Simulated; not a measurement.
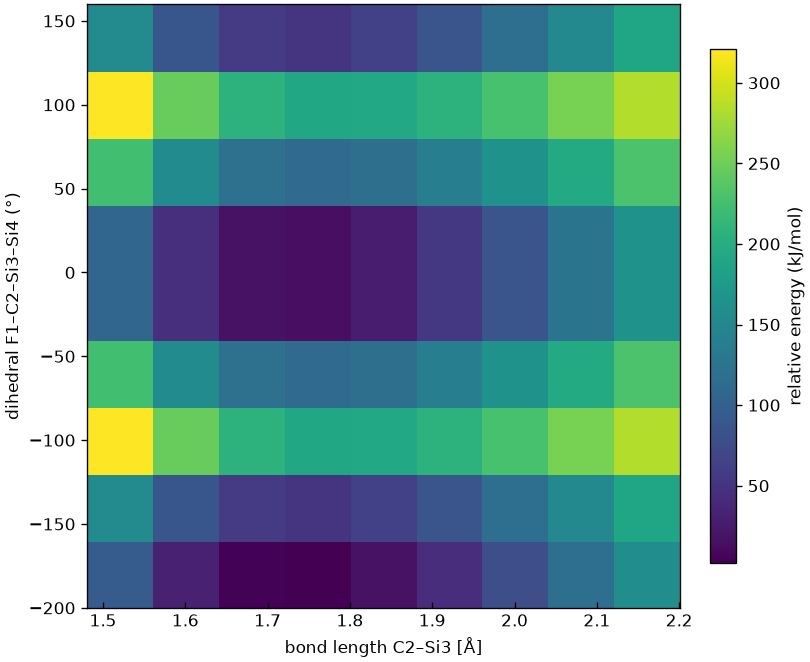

Energy landscape of CH5FSi2, SMILES FC=[SiH][SiH3]. 
- Coordinates scanned: (1) bond length C2–Si3; (2) dihedral F1–C2–Si3–Si4.
- Nothing is relaxed (all other coordinates rigid).
- The scan uses a 9 × 9 grid.
- Energies: kJ/mol, counted from the relaxed molecule at the same level.
- Energies and slopes of some neighbouring points disagree (a jump in structure or state, or too coarse a mesh).
- Computed with RKS PBE0-D4/def2-TZVP.

In the figure: one coloured cell a grid point. 

**Summarise what can be read from the map.**

The lowest grid point is at bond length C2–Si3 = 1.761 Å, dihedral F1–C2–Si3–Si4 = −180°, 2.3 kJ/mol from the relaxed molecule at the same level. Some other grid points that lie below all their computed neighbours, which need not make them true minima: bond length C2–Si3 = 1.761 Å, dihedral F1–C2–Si3–Si4 = −20° (12 kJ/mol higher). The highest grid point, bond length C2–Si3 = 1.521 Å, dihedral F1–C2–Si3–Si4 = −100°, lies 318 kJ/mol above the lowest.

The values on the grid:

| dihedral F1–C2–Si3–Si4 ↓, bond length C2–Si3 → | 1.521 | 1.601 | 1.681 | 1.761 | 1.841 | 1.921 | 2.001 | 2.081 | 2.161 |
| --- | --- | --- | --- | --- | --- | --- | --- | --- | --- |
| 140 | 153 | 88 | 57 | 52 | 63 | 86 | 117 | 152 | 190 |
| 100 | 321 | 247 | 207 | 192 | 194 | 207 | 228 | 255 | 285 |
| 60 | 224 | 155 | 120 | 111 | 118 | 137 | 164 | 196 | 230 |
| 20 | 108 | 45 | 17 | 14 | 28 | 53 | 87 | 125 | 165 |
| −20 | 108 | 45 | 17 | 14 | 28 | 53 | 87 | 125 | 165 |
| −60 | 224 | 155 | 120 | 111 | 118 | 137 | 164 | 196 | 230 |
| −100 | 321 | 247 | 207 | 192 | 194 | 207 | 228 | 255 | 285 |
| −140 | 153 | 88 | 57 | 52 | 63 | 86 | 117 | 152 | 190 |
| −180 | 94 | 32 | 5 | 2 | 17 | 43 | 77 | 116 | 157 |

The input of one point:

```yaml
crystal:
  periodic: [false, false, false]
  atoms:
    - { symbol: F, position_ang: [-2.276964, 0.627873, -0.730682] }
    - { symbol: C, position_ang: [-1.221443, 1.407012, -0.448338] }
    - { symbol: Si, position_ang: [0.353264, 0.809368, 0.065704] }
    - { symbol: Si, position_ang: [2.120541, 2.231222, 0.53225] }
    - { symbol: H, position_ang: [-1.457177, 2.461491, -0.57626] }
    - { symbol: H, position_ang: [0.426578, -0.664715, 0.165814] }
    - { symbol: H, position_ang: [2.560648, 2.06781, 1.942292] }
    - { symbol: H, position_ang: [3.272726, 1.93606, -0.358802] }
    - { symbol: H, position_ang: [1.645183, 3.618171, 0.305766] }
basis:
  gaussian: { orbitals: def2-TZVP }
hamiltonian:
  xc: pbe0
  dispersion: d4
output:
  forces: true
```

The whole map (81 points run) took 12 min on 1 thread of Intel(R) Xeon(R) Processor @ 2.70GHz (shared host).
